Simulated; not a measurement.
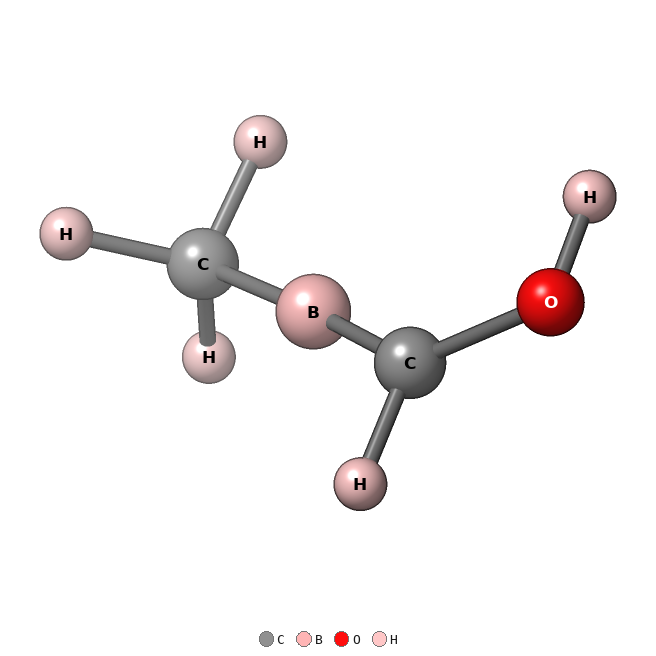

Atoms fade into the background with distance from the viewer. The geometry was computed by an optimisation with PBE-D4/def2-SVP. No frequency run is at hand to confirm it as a minimum.

### Which symmetry elements does this geometry have?

It has 1 mirror plane, so the point group is Cs. The group has 2 operations. The geometry is achiral, and symmetry allows a dipole moment.

Run time: the calculation behind this (9 atoms in its input) took 10 s (wall time) on 2 threads of Intel Xeon 6975P-C. The host was shared, so the time is rough. The program was a development build.
